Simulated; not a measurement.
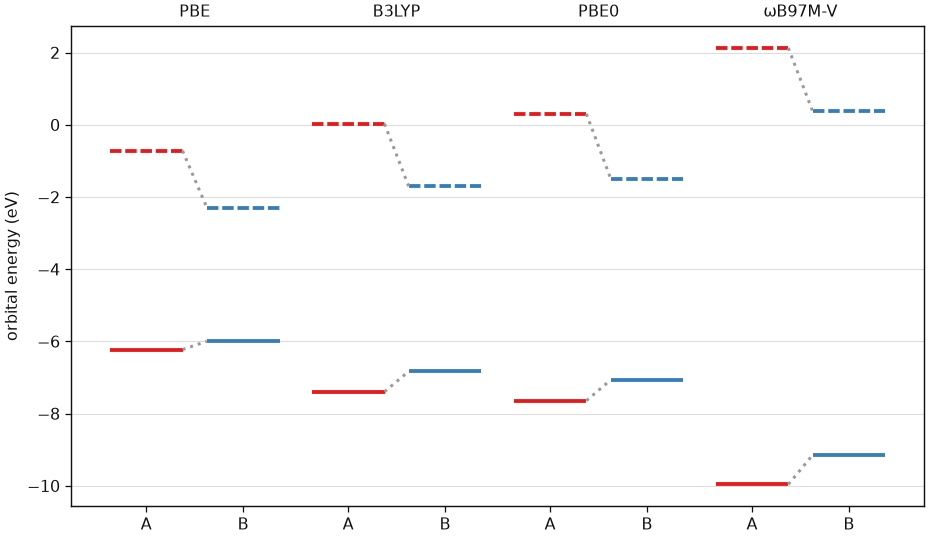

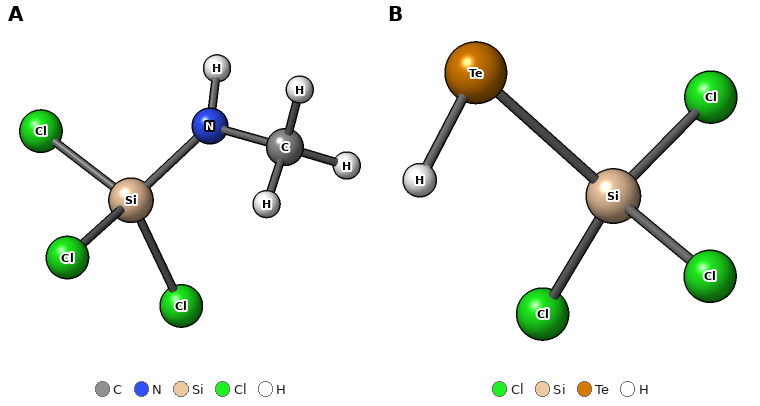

One change: A, CH₄Cl₃NSi (SMILES CN[Si](Cl)(Cl)Cl), becomes B, SiHTeCl₃ (SMILES Cl[Si](Cl)(Cl)[TeH]). CH₄N (bound through N) on Si is replaced by TeH. HOMO (solid) and LUMO (dashed) computed in def2-TZVPP at PBE0-D4/def2-TZVP geometries, both minima by their frequencies, gas phase. Empty levels above zero depend strongly on the basis.

What does the change do to HOMO and LUMO?

Answer. PBE: the HOMO rises by 0.23 eV, the LUMO falls by 1.57 eV, and the separation goes from 5.51 to 3.70 eV. B3LYP: the HOMO rises by 0.57 eV, the LUMO falls by 1.74 eV, and the separation goes from 7.42 to 5.12 eV. PBE0: the HOMO rises by 0.57 eV, the LUMO falls by 1.79 eV, and the separation goes from 7.95 to 5.58 eV. ωB97M-V: the HOMO rises by 0.81 eV, the LUMO falls by 1.75 eV, and the separation goes from 12.09 to 9.53 eV.

Do the functionals agree on the effect?

Answer. They agree on the direction for both levels; the HOMO shift lies between 0.23 and 0.81 eV and the LUMO shift between −1.79 and −1.57 eV, while the separations themselves differ by up to 6.6 eV between functionals.

Note: core potentials past krypton; spin-orbit coupling is left out, and with Te it can shift these values.
